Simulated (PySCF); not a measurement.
```xyz
13
charge 0, multiplicity 1
C     0.1226   -1.0484    1.3040
C    -0.4268   -0.1245    0.2706
C    -1.6341   -0.7522   -0.4609
C    -0.8054    1.2460    0.7922
O    -1.1235    2.2137    0.1787
H     0.4601   -1.9893    0.8893
H    -0.5490   -1.3688    2.0242
H     1.0468   -0.5889    1.7933
H     0.2857    0.0218   -0.6001
H    -1.2060   -1.7084   -0.8501
H    -1.9636   -0.0899   -1.2700
H    -2.4487   -1.0146    0.1745
H    -0.6171    1.3316    1.8865
```

Geometry: a frame of a GFN2-xTB molecular-dynamics simulation, not a minimum.

What structure does this define?

The molecule is C4H8O. As SMILES it reads `CC(C)C=O`. It has no ring. Among its groups: aldehyde. Coordination: 3 C tetrahedral; 1 C trigonal planar.

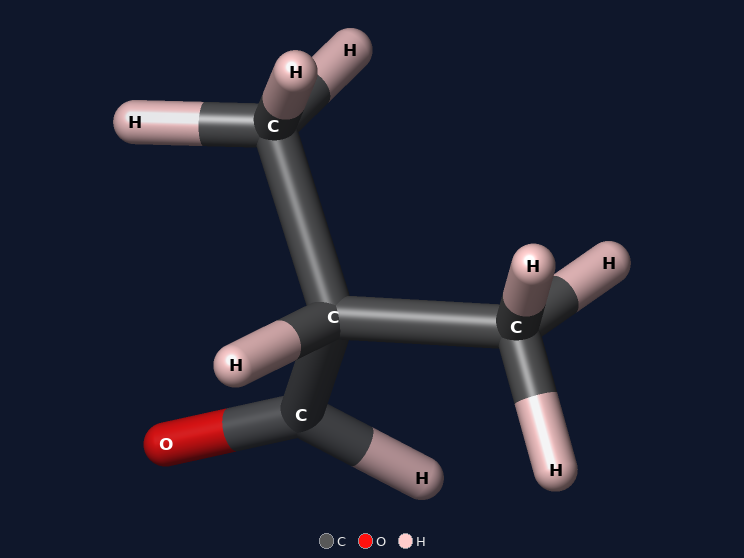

The TDDFT PBE0/def2-SVPD run behind this (13 atoms in its input) took 22 s on one thread of Arm Neoverse N1, with a peak memory of 0.72 GiB. The host was shared with other jobs, which can slow a run.
